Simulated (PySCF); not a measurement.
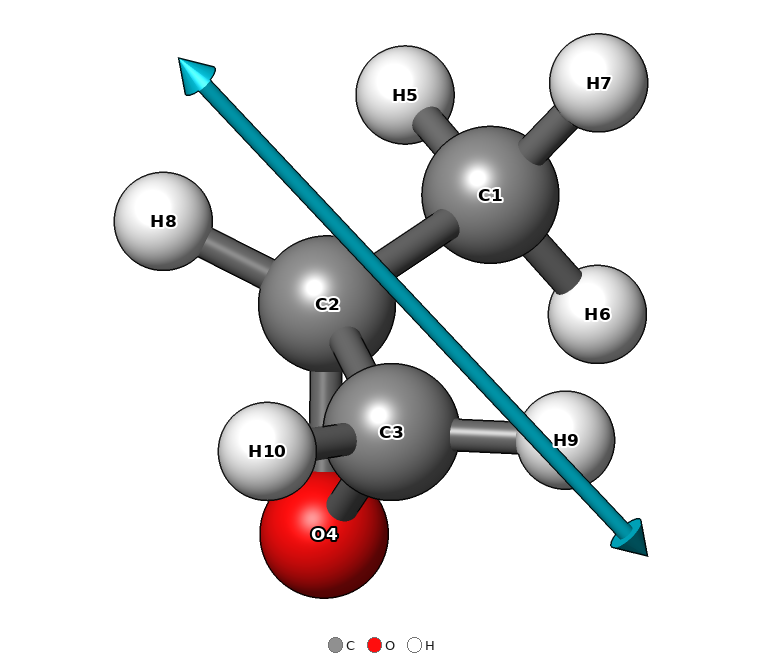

The double arrow shows the direction of the transition dipole to excited singlet state 3 (its length means nothing). Geometry: a frame of a GFN2-xTB molecular-dynamics simulation, not a minimum. Level of theory: TDDFT PBE0/def2-SVPD, vertical, gas phase, core orbitals frozen in the response (PySCF 2.14.0).

Give its energy, strength and character.

Answer. 8.19 eV (151 nm), oscillator strength 0.021, of mixed character, with the largest part HOMO → LUMO+3 (weight 0.39); transition dipole 0.83 D.

The TDDFT PBE0/def2-SVPD run behind this (10 atoms in its input) took 22 s on one thread (processor not recorded).
